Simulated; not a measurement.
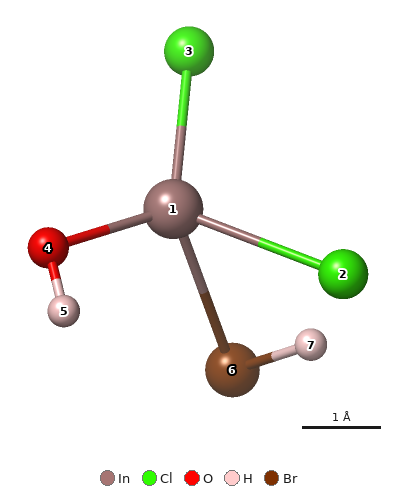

Figure 1. The starting structure (ball-and-stick view, seen at a tilt; atoms are numbered from 1 in the order of the input). Sticks mark near contacts. Bond lengths as drawn: Br–H 1.62 Å, Br–In 2.80 Å, Cl–In 2.34 to 2.53 Å, H–O 0.98 Å and In–O 2.01 Å.

# Molecular dynamics, with input and output: InH$_{2}$BrCl$_{2}$O (part 1 of 5)

InH$_{2}$BrCl$_{2}$O, computed with RKS PBE/def2-SVP.

It belongs to a series of runs on one base structure; here: dynamics from the highest image of the converged band. Figures and captions count atoms from 1; the log counts them from 0 in places.

### The input
```yaml
crystal:
  periodic: [false, false, false]
  atoms:
    - { symbol: In, position_ang: [0.122848, -0.33045, -0.086038] }
    - { symbol: Cl, position_ang: [-0.029218, 0.054176, 2.40679] }
    - { symbol: Cl, position_ang: [2.133396, 0.434068, -1.01615] }
    - { symbol: O, position_ang: [-1.63946, -0.260048, -1.047453] }
    - { symbol: H, position_ang: [-2.351253, -0.491028, -0.416866] }
    - { symbol: Br, position_ang: [0.563865, -2.846101, 1.060526] }
    - { symbol: H, position_ang: [0.314921, -1.623818, 2.093591] }
basis:
  gaussian: { orbitals: def2-SVP }
hamiltonian:
  xc: pbe
md:
  timestep: 0.5
  n_steps: 200
  ensemble: nve
  temperature: 100.0
  initial_velocities: maxwell_boltzmann
  seed: 3911
```

Hardware: 4 threads of Arm Neoverse V1, 24 GiB of memory available, shared host.

Run as:
```bash
dft run input.yaml --threads 4 --pin off --max-ram 5120MiB --backend cpu --events-out ev --progress --plain --runs-dir out
```

### Log
```
Engine: dft, aarch64-unknown-linux-gnu
Functional definition: PBE
  parameter kappa = 0.804
  parameter beta = 0.06672455060314922
  exchange = pbe_x(kappa = kappa, mu = beta*pi^2/3)
  correlation = pbe_c(beta = beta)
1310 factors; their error is unknown
mean field evaluation 1: about -102299.7406 eV, gradient 6.3e1 eV
mean field evaluation 2: about -102172.5983 eV, gradient 1.9e2 eV
mean field evaluation 4: about -102306.0316 eV, gradient 2.3e1 eV
mean field evaluation 8: about -102307.5368 eV, gradient 3.3e-1 eV
mean field evaluation 16: about -102307.4511 eV, gradient 2.0e-4 eV
mean field -102307.45114758 eV, -3759.7294831924 hartree, gradient 7.2e-5 eV, S^2 0.000000; 0 other end points of the search recorded, 0 dependent functions left out
the calculation of the forces begins
reference -102307.45119560 eV, -3759.7294849573 hartree; 50, 50 occupied and 68, 68 virtual orbitals, 1310 factors
md step     0: t =     0.00 fs  T =   100.0 K  F+E_penalty+E_count = -102307.45114758 eV  E_kin = 0.064630 eV  conserved = -102307.38651758 eV  (28 SCF iters)
these checks for a lower state are left out or cut short: starts, cluster_reference, orbital_swaps, neighbouring_geometries, increment
1310 factors; their error is unknown
mean field -102307.45082089 eV, -3759.7294711867 hartree, gradient 2.6e-5 eV, S^2 0.000000; 0 other end points of the search recorded, 0 dependent functions left out
the calculation of the forces begins
reference -102307.45086891 eV, -3759.7294729516 hartree; 50, 50 occupied and 68, 68 virtual orbitals, 1310 factors
md step     1: t =     0.50 fs  T =    99.5 K  F+E_penalty+E_count = -102307.45082089 eV  E_kin = 0.064309 eV  conserved = -102307.38651153 eV  (30 SCF iters)
[... from here on the SCF iterations and repeated set-up lines of each step are left out, up to the last step ...]
md step     2: t =     1.00 fs  T =    98.2 K  F+E_penalty+E_count = -102307.44997498 eV  E_kin = 0.063479 eV  conserved = -102307.38649591 eV  (30 SCF iters)
md step     3: t =     1.50 fs  T =    96.5 K  F+E_penalty+E_count = -102307.44885434 eV  E_kin = 0.062376 eV  conserved = -102307.38647792 eV  (30 SCF iters)
md step     4: t =     2.00 fs  T =    94.8 K  F+E_penalty+E_count = -102307.44774110 eV  E_kin = 0.061276 eV  conserved = -102307.38646515 eV  (30 SCF iters)
md step     5: t =     2.50 fs  T =    93.4 K  F+E_penalty+E_count = -102307.44683582 eV  E_kin = 0.060373 eV  conserved = -102307.38646263 eV  (30 SCF iters)
md step     6: t =     3.00 fs  T =    92.4 K  F+E_penalty+E_count = -102307.44617789 eV  E_kin = 0.059707 eV  conserved = -102307.38647108 eV  (30 SCF iters)
md step     7: t =     3.50 fs  T =    91.5 K  F+E_penalty+E_count = -102307.44563440 eV  E_kin = 0.059148 eV  conserved = -102307.38648666 eV  (30 SCF iters)
md step     8: t =     4.00 fs  T =    90.5 K  F+E_penalty+E_count = -102307.44496107 eV  E_kin = 0.058459 eV  conserved = -102307.38650249 eV  (30 SCF iters)
md step     9: t =     4.50 fs  T =    88.8 K  F+E_penalty+E_count = -102307.44391230 eV  E_kin = 0.057402 eV  conserved = -102307.38651074 eV  (30 SCF iters)
md step    10: t =     5.00 fs  T =    86.4 K  F+E_penalty+E_count = -102307.44235958 eV  E_kin = 0.055853 eV  conserved = -102307.38650685 eV  (30 SCF iters)
md step    11: t =     5.50 fs  T =    83.4 K  F+E_penalty+E_count = -102307.44036341 eV  E_kin = 0.053872 eV  conserved = -102307.38649150 eV  (30 SCF iters)
md step    12: t =     6.00 fs  T =    80.0 K  F+E_penalty+E_count = -102307.43816174 eV  E_kin = 0.051691 eV  conserved = -102307.38647108 eV  (30 SCF iters)
md step    13: t =     6.50 fs  T =    76.8 K  F+E_penalty+E_count = -102307.43607010 eV  E_kin = 0.049615 eV  conserved = -102307.38645498 eV  (23 SCF iters)
md step    14: t =     7.00 fs  T =    74.1 K  F+E_penalty+E_count = -102307.43433724 eV  E_kin = 0.047887 eV  conserved = -102307.38645070 eV  (23 SCF iters)
md step    15: t =     7.50 fs  T =    72.1 K  F+E_penalty+E_count = -102307.43302988 eV  E_kin = 0.046570 eV  conserved = -102307.38645971 eV  (23 SCF iters)
md step    16: t =     8.00 fs  T =    70.5 K  F+E_penalty+E_count = -102307.43200974 eV  E_kin = 0.045533 eV  conserved = -102307.38647655 eV  (23 SCF iters)
md step    17: t =     8.50 fs  T =    68.9 K  F+E_penalty+E_count = -102307.43101550 eV  E_kin = 0.044523 eV  conserved = -102307.38649234 eV  (23 SCF iters)
md step    18: t =     9.00 fs  T =    67.0 K  F+E_penalty+E_count = -102307.42980176 eV  E_kin = 0.043303 eV  conserved = -102307.38649904 eV  (24 SCF iters)
md step    19: t =     9.50 fs  T =    64.6 K  F+E_penalty+E_count = -102307.42826230 eV  E_kin = 0.041769 eV  conserved = -102307.38649366 eV  (24 SCF iters)
md step    20: t =    10.00 fs  T =    61.9 K  F+E_penalty+E_count = -102307.42647798 eV  E_kin = 0.039999 eV  conserved = -102307.38647894 eV  (30 SCF iters)
md step    21: t =    10.50 fs  T =    59.1 K  F+E_penalty+E_count = -102307.42467585 eV  E_kin = 0.038214 eV  conserved = -102307.38646164 eV  (23 SCF iters)
md step    22: t =    11.00 fs  T =    56.7 K  F+E_penalty+E_count = -102307.42312607 eV  E_kin = 0.036677 eV  conserved = -102307.38644890 eV  (20 SCF iters)
md step    23: t =    11.50 fs  T =    55.1 K  F+E_penalty+E_count = -102307.42202733 eV  E_kin = 0.035581 eV  conserved = -102307.38644601 eV  (20 SCF iters)
md step    24: t =    12.00 fs  T =    54.1 K  F+E_penalty+E_count = -102307.42142491 eV  E_kin = 0.034971 eV  conserved = -102307.38645390 eV  (20 SCF iters)
md step    25: t =    12.50 fs  T =    53.7 K  F+E_penalty+E_count = -102307.42119394 eV  E_kin = 0.034724 eV  conserved = -102307.38646955 eV  (24 SCF iters)
md step    26: t =    13.00 fs  T =    53.5 K  F+E_penalty+E_count = -102307.42109110 eV  E_kin = 0.034605 eV  conserved = -102307.38648618 eV  (24 SCF iters)
md step    27: t =    13.50 fs  T =    53.2 K  F+E_penalty+E_count = -102307.42085913 eV  E_kin = 0.034363 eV  conserved = -102307.38649641 eV  (23 SCF iters)
md step    28: t =    14.00 fs  T =    52.4 K  F+E_penalty+E_count = -102307.42034192 eV  E_kin = 0.033847 eV  conserved = -102307.38649519 eV  (23 SCF iters)
md step    29: t =    14.50 fs  T =    51.2 K  F+E_penalty+E_count = -102307.41956138 eV  E_kin = 0.033079 eV  conserved = -102307.38648262 eV  (24 SCF iters)
md step    30: t =    15.00 fs  T =    49.9 K  F+E_penalty+E_count = -102307.41871424 eV  E_kin = 0.032250 eV  conserved = -102307.38646450 eV  (24 SCF iters)
md step    31: t =    15.50 fs  T =    48.9 K  F+E_penalty+E_count = -102307.41808135 eV  E_kin = 0.031631 eV  conserved = -102307.38644992 eV  (24 SCF iters)
md step    32: t =    16.00 fs  T =    48.6 K  F+E_penalty+E_count = -102307.41788744 eV  E_kin = 0.031441 eV  conserved = -102307.38644662 eV  (23 SCF iters)
md step    33: t =    16.50 fs  T =    49.1 K  F+E_penalty+E_count = -102307.41818284 eV  E_kin = 0.031726 eV  conserved = -102307.38645664 eV  (23 SCF iters)
md step    34: t =    17.00 fs  T =    50.0 K  F+E_penalty+E_count = -102307.41881272 eV  E_kin = 0.032338 eV  conserved = -102307.38647510 eV  (23 SCF iters)
md step    35: t =    17.50 fs  T =    51.1 K  F+E_penalty+E_count = -102307.41949182 eV  E_kin = 0.032999 eV  conserved = -102307.38649295 eV  (24 SCF iters)
md step    36: t =    18.00 fs  T =    51.7 K  F+E_penalty+E_count = -102307.41994325 eV  E_kin = 0.033441 eV  conserved = -102307.38650191 eV  (24 SCF iters)
md step    37: t =    18.50 fs  T =    51.9 K  F+E_penalty+E_count = -102307.42002685 eV  E_kin = 0.033528 eV  conserved = -102307.38649841 eV  (24 SCF iters)
md step    38: t =    19.00 fs  T =    51.5 K  F+E_penalty+E_count = -102307.41979551 eV  E_kin = 0.033311 eV  conserved = -102307.38648480 eV  (24 SCF iters)
md step    39: t =    19.50 fs  T =    51.0 K  F+E_penalty+E_count = -102307.41946026 eV  E_kin = 0.032993 eV  conserved = -102307.38646763 eV  (24 SCF iters)
md step    40: t =    20.00 fs  T =    50.8 K  F+E_penalty+E_count = -102307.41928871 eV  E_kin = 0.032834 eV  conserved = -102307.38645453 eV  (24 SCF iters)
md step    41: t =    20.50 fs  T =    51.1 K  F+E_penalty+E_count = -102307.41948554 eV  E_kin = 0.033034 eV  conserved = -102307.38645112 eV  (24 SCF iters)
md step    42: t =    21.00 fs  T =    52.1 K  F+E_penalty+E_count = -102307.42010400 eV  E_kin = 0.033645 eV  conserved = -102307.38645895 eV  (24 SCF iters)
md step    43: t =    21.50 fs  T =    53.5 K  F+E_penalty+E_count = -102307.42102139 eV  E_kin = 0.034546 eV  conserved = -102307.38647496 eV  (24 SCF iters)
md step    44: t =    22.00 fs  T =    54.9 K  F+E_penalty+E_count = -102307.42198744 eV  E_kin = 0.035495 eV  conserved = -102307.38649252 eV  (30 SCF iters)
md step    45: t =    22.50 fs  T =    56.0 K  F+E_penalty+E_count = -102307.42272868 eV  E_kin = 0.036225 eV  conserved = -102307.38650380 eV  (30 SCF iters)
md step    46: t =    23.00 fs  T =    56.6 K  F+E_penalty+E_count = -102307.42306956 eV  E_kin = 0.036566 eV  conserved = -102307.38650347 eV  (29 SCF iters)
md step    47: t =    23.50 fs  T =    56.5 K  F+E_penalty+E_count = -102307.42301671 eV  E_kin = 0.036526 eV  conserved = -102307.38649106 eV  (30 SCF iters)
md step    48: t =    24.00 fs  T =    56.2 K  F+E_penalty+E_count = -102307.42276343 eV  E_kin = 0.036291 eV  conserved = -102307.38647223 eV  (30 SCF iters)
md step    49: t =    24.50 fs  T =    55.9 K  F+E_penalty+E_count = -102307.42260126 eV  E_kin = 0.036145 eV  conserved = -102307.38645633 eV  (25 SCF iters)
md step    50: t =    25.00 fs  T =    56.2 K  F+E_penalty+E_count = -102307.42277541 eV  E_kin = 0.036324 eV  conserved = -102307.38645166 eV  (24 SCF iters)
md step    51: t =    25.50 fs  T =    57.1 K  F+E_penalty+E_count = -102307.42335781 eV  E_kin = 0.036897 eV  conserved = -102307.38646076 eV  (24 SCF iters)
md step    52: t =    26.00 fs  T =    58.4 K  F+E_penalty+E_count = -102307.42420827 eV  E_kin = 0.037729 eV  conserved = -102307.38647904 eV  (24 SCF iters)
md step    53: t =    26.50 fs  T =    59.6 K  F+E_penalty+E_count = -102307.42504577 eV  E_kin = 0.038549 eV  conserved = -102307.38649710 eV  (30 SCF iters)
md step    54: t =    27.00 fs  T =    60.5 K  F+E_penalty+E_count = -102307.42559029 eV  E_kin = 0.039084 eV  conserved = -102307.38650634 eV  (30 SCF iters)
md step    55: t =    27.50 fs  T =    60.6 K  F+E_penalty+E_count = -102307.42569662 eV  E_kin = 0.039194 eV  conserved = -102307.38650293 eV  (30 SCF iters)
md step    56: t =    28.00 fs  T =    60.2 K  F+E_penalty+E_count = -102307.42541523 eV  E_kin = 0.038926 eV  conserved = -102307.38648915 eV  (30 SCF iters)
md step    57: t =    28.50 fs  T =    59.5 K  F+E_penalty+E_count = -102307.42495872 eV  E_kin = 0.038487 eV  conserved = -102307.38647195 eV  (30 SCF iters)
md step    58: t =    29.00 fs  T =    59.0 K  F+E_penalty+E_count = -102307.42459728 eV  E_kin = 0.038139 eV  conserved = -102307.38645870 eV  (23 SCF iters)
md step    59: t =    29.50 fs  T =    58.9 K  F+E_penalty+E_count = -102307.42453754 eV  E_kin = 0.038082 eV  conserved = -102307.38645539 eV  (24 SCF iters)
md step    60: t =    30.00 fs  T =    59.4 K  F+E_penalty+E_count = -102307.42483127 eV  E_kin = 0.038368 eV  conserved = -102307.38646342 eV  (23 SCF iters)
md step    61: t =    30.50 fs  T =    60.1 K  F+E_penalty+E_count = -102307.42535238 eV  E_kin = 0.038873 eV  conserved = -102307.38647970 eV  (24 SCF iters)
md step    62: t =    31.00 fs  T =    60.9 K  F+E_penalty+E_count = -102307.42584813 eV  E_kin = 0.039351 eV  conserved = -102307.38649722 eV  (31 SCF iters)
md step    63: t =    31.50 fs  T =    61.2 K  F+E_penalty+E_count = -102307.42604806 eV  E_kin = 0.039540 eV  conserved = -102307.38650807 eV  (30 SCF iters)
md step    64: t =    32.00 fs  T =    60.8 K  F+E_penalty+E_count = -102307.42578698 eV  E_kin = 0.039280 eV  conserved = -102307.38650678 eV  (30 SCF iters)
md step    65: t =    32.50 fs  T =    59.7 K  F+E_penalty+E_count = -102307.42508822 eV  E_kin = 0.038595 eV  conserved = -102307.38649342 eV  (30 SCF iters)
md step    66: t =    33.00 fs  T =    58.3 K  F+E_penalty+E_count = -102307.42416178 eV  E_kin = 0.037687 eV  conserved = -102307.38647434 eV  (25 SCF iters)
md step    67: t =    33.50 fs  T =    57.0 K  F+E_penalty+E_count = -102307.42330731 eV  E_kin = 0.036849 eV  conserved = -102307.38645872 eV  (23 SCF iters)
md step    68: t =    34.00 fs  T =    56.2 K  F+E_penalty+E_count = -102307.42276638 eV  E_kin = 0.036311 eV  conserved = -102307.38645496 eV  (29 SCF iters)
md step    69: t =    34.50 fs  T =    55.9 K  F+E_penalty+E_count = -102307.42259680 eV  E_kin = 0.036132 eV  conserved = -102307.38646511 eV  (23 SCF iters)
md step    70: t =    35.00 fs  T =    55.9 K  F+E_penalty+E_count = -102307.42264248 eV  E_kin = 0.036159 eV  conserved = -102307.38648373 eV  (23 SCF iters)
md step    71: t =    35.50 fs  T =    55.9 K  F+E_penalty+E_count = -102307.42261579 eV  E_kin = 0.036115 eV  conserved = -102307.38650125 eV  (30 SCF iters)
md step    72: t =    36.00 fs  T =    55.3 K  F+E_penalty+E_count = -102307.42224487 eV  E_kin = 0.035736 eV  conserved = -102307.38650910 eV  (30 SCF iters)
md step    73: t =    36.50 fs  T =    54.0 K  F+E_penalty+E_count = -102307.42140652 eV  E_kin = 0.034902 eV  conserved = -102307.38650403 eV  (30 SCF iters)
md step    74: t =    37.00 fs  T =    52.1 K  F+E_penalty+E_count = -102307.42017924 eV  E_kin = 0.033691 eV  conserved = -102307.38648866 eV  (30 SCF iters)
md step    75: t =    37.50 fs  T =    50.0 K  F+E_penalty+E_count = -102307.41880135 eV  E_kin = 0.032331 eV  conserved = -102307.38647018 eV  (23 SCF iters)
md step    76: t =    38.00 fs  T =    48.1 K  F+E_penalty+E_count = -102307.41756085 eV  E_kin = 0.031104 eV  conserved = -102307.38645645 eV  (23 SCF iters)
md step    77: t =    38.50 fs  T =    46.8 K  F+E_penalty+E_count = -102307.41667212 eV  E_kin = 0.030219 eV  conserved = -102307.38645308 eV  (23 SCF iters)
md step    78: t =    39.00 fs  T =    46.0 K  F+E_penalty+E_count = -102307.41618876 eV  E_kin = 0.029728 eV  conserved = -102307.38646109 eV  (23 SCF iters)
md step    79: t =    39.50 fs  T =    45.7 K  F+E_penalty+E_count = -102307.41598620 eV  E_kin = 0.029509 eV  conserved = -102307.38647689 eV  (23 SCF iters)
md step    80: t =    40.00 fs  T =    45.4 K  F+E_penalty+E_count = -102307.41581871 eV  E_kin = 0.029325 eV  conserved = -102307.38649334 eV  (23 SCF iters)
md step    81: t =    40.50 fs  T =    44.8 K  F+E_penalty+E_count = -102307.41543095 eV  E_kin = 0.028928 eV  conserved = -102307.38650262 eV  (23 SCF iters)
md step    82: t =    41.00 fs  T =    43.6 K  F+E_penalty+E_count = -102307.41467942 eV  E_kin = 0.028180 eV  conserved = -102307.38649972 eV  (23 SCF iters)
md step    83: t =    41.50 fs  T =    42.0 K  F+E_penalty+E_count = -102307.41361019 eV  E_kin = 0.027125 eV  conserved = -102307.38648511 eV  (23 SCF iters)
md step    84: t =    42.00 fs  T =    40.2 K  F+E_penalty+E_count = -102307.41245048 eV  E_kin = 0.025985 eV  conserved = -102307.38646516 eV  (23 SCF iters)
md step    85: t =    42.50 fs  T =    38.8 K  F+E_penalty+E_count = -102307.41150870 eV  E_kin = 0.025059 eV  conserved = -102307.38644950 eV  (23 SCF iters)
md step    86: t =    43.00 fs  T =    38.0 K  F+E_penalty+E_count = -102307.41102658 eV  E_kin = 0.024581 eV  conserved = -102307.38644589 eV  (23 SCF iters)
md step    87: t =    43.50 fs  T =    38.1 K  F+E_penalty+E_count = -102307.41106026 eV  E_kin = 0.024604 eV  conserved = -102307.38645587 eV  (23 SCF iters)
md step    88: t =    44.00 fs  T =    38.7 K  F+E_penalty+E_count = -102307.41145646 eV  E_kin = 0.024983 eV  conserved = -102307.38647390 eV  (23 SCF iters)
md step    89: t =    44.50 fs  T =    39.4 K  F+E_penalty+E_count = -102307.41193701 eV  E_kin = 0.025446 eV  conserved = -102307.38649058 eV  (23 SCF iters)
md step    90: t =    45.00 fs  T =    39.8 K  F+E_penalty+E_count = -102307.41224300 eV  E_kin = 0.025745 eV  conserved = -102307.38649780 eV  (23 SCF iters)
md step    91: t =    45.50 fs  T =    39.9 K  F+E_penalty+E_count = -102307.41226071 eV  E_kin = 0.025768 eV  conserved = -102307.38649256 eV  (23 SCF iters)
md step    92: t =    46.00 fs  T =    39.6 K  F+E_penalty+E_count = -102307.41206905 eV  E_kin = 0.025591 eV  conserved = -102307.38647789 eV  (29 SCF iters)
md step    93: t =    46.50 fs  T =    39.4 K  F+E_penalty+E_count = -102307.41189446 eV  E_kin = 0.025434 eV  conserved = -102307.38646075 eV  (23 SCF iters)
md step    94: t =    47.00 fs  T =    39.5 K  F+E_penalty+E_count = -102307.41200307 eV  E_kin = 0.025554 eV  conserved = -102307.38644876 eV  (22 SCF iters)
md step    95: t =    47.50 fs  T =    40.4 K  F+E_penalty+E_count = -102307.41258163 eV  E_kin = 0.026135 eV  conserved = -102307.38644712 eV  (20 SCF iters)
md step    96: t =    48.00 fs  T =    42.1 K  F+E_penalty+E_count = -102307.41365561 eV  E_kin = 0.027199 eV  conserved = -102307.38645661 eV  (20 SCF iters)
md step    97: t =    48.50 fs  T =    44.3 K  F+E_penalty+E_count = -102307.41507546 eV  E_kin = 0.028602 eV  conserved = -102307.38647377 eV  (23 SCF iters)
md step    98: t =    49.00 fs  T =    46.5 K  F+E_penalty+E_count = -102307.41657421 eV  E_kin = 0.030083 eV  conserved = -102307.38649149 eV  (23 SCF iters)
md step    99: t =    49.50 fs  T =    48.5 K  F+E_penalty+E_count = -102307.41787779 eV  E_kin = 0.031376 eV  conserved = -102307.38650212 eV  (30 SCF iters)
md step   100: t =    50.00 fs  T =    50.0 K  F+E_penalty+E_count = -102307.41882374 eV  E_kin = 0.032323 eV  conserved = -102307.38650076 eV  (30 SCF iters)
md step   101: t =    50.50 fs  T =    51.0 K  F+E_penalty+E_count = -102307.41943610 eV  E_kin = 0.032948 eV  conserved = -102307.38648793 eV  (30 SCF iters)
md step   102: t =    51.00 fs  T =    51.7 K  F+E_penalty+E_count = -102307.41991571 eV  E_kin = 0.033446 eV  conserved = -102307.38646999 eV  (24 SCF iters)
md step   103: t =    51.50 fs  T =    52.7 K  F+E_penalty+E_count = -102307.42054067 eV  E_kin = 0.034084 eV  conserved = -102307.38645641 eV  (23 SCF iters)
md step   104: t =    52.00 fs  T =    54.3 K  F+E_penalty+E_count = -102307.42152045 eV  E_kin = 0.035066 eV  conserved = -102307.38645479 eV  (23 SCF iters)
md step   105: t =    52.50 fs  T =    56.3 K  F+E_penalty+E_count = -102307.42287909 eV  E_kin = 0.036412 eV  conserved = -102307.38646664 eV  (23 SCF iters)
md step   106: t =    53.00 fs  T =    58.7 K  F+E_penalty+E_count = -102307.42443270 eV  E_kin = 0.037946 eV  conserved = -102307.38648643 eV  (23 SCF iters)
md step   107: t =    53.50 fs  T =    60.9 K  F+E_penalty+E_count = -102307.42587435 eV  E_kin = 0.039370 eV  conserved = -102307.38650466 eV  (30 SCF iters)
md step   108: t =    54.00 fs  T =    62.5 K  F+E_penalty+E_count = -102307.42691899 eV  E_kin = 0.040406 eV  conserved = -102307.38651320 eV  (30 SCF iters)
md step   109: t =    54.50 fs  T =    63.3 K  F+E_penalty+E_count = -102307.42743038 eV  E_kin = 0.040921 eV  conserved = -102307.38650898 eV  (30 SCF iters)
md step   110: t =    55.00 fs  T =    63.4 K  F+E_penalty+E_count = -102307.42747017 eV  E_kin = 0.040975 eV  conserved = -102307.38649495 eV  (30 SCF iters)
md step   111: t =    55.50 fs  T =    63.1 K  F+E_penalty+E_count = -102307.42725415 eV  E_kin = 0.040776 eV  conserved = -102307.38647798 eV  (30 SCF iters)
```

The PBE/def2-SVP dynamics run behind this (7 atoms in its input) needed 4.5 min on 4 threads of Arm Neoverse V1. The machine was shared, and the program was a development build.
